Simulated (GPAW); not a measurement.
# Eigenchannels: BN in line between two Al chains

The transmission of BN in line between two Al chains is taken apart here into eigenchannels, independent ways through the junction (PBE in GPAW, DZP basis). They are numbered by size at each energy, so that one number can stand for different waves at different energies. Both spins are treated alike.

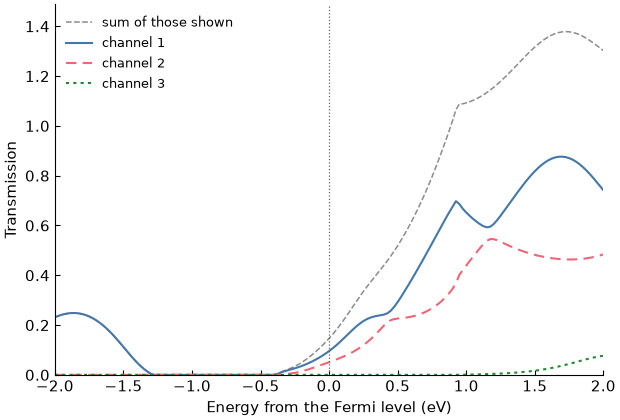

At the Fermi level channel 1, channel 2 and channel 3 pass 0.10, 0.05 and 0.00 of an electron wave for each spin; at low temperature one of them carries about 65 % of the current. In this window channel 2 passes more than a tenth only from 0.20 eV on. The leads are straight, evenly spaced chains, which a free chain of such atoms needn't be. Between the leads the chain isn't straight: an atom stands 1.3 Å off the axis.

Values given without a source come from calculations.

Measured cost: 2.3 min on 1 thread of Arm Neoverse V1, shared host (GPAW, transmission, PBE, LCAO, Al14BN, 16 atoms, k-mesh 1×1×2, basis dzp, transverse mesh 1×1).
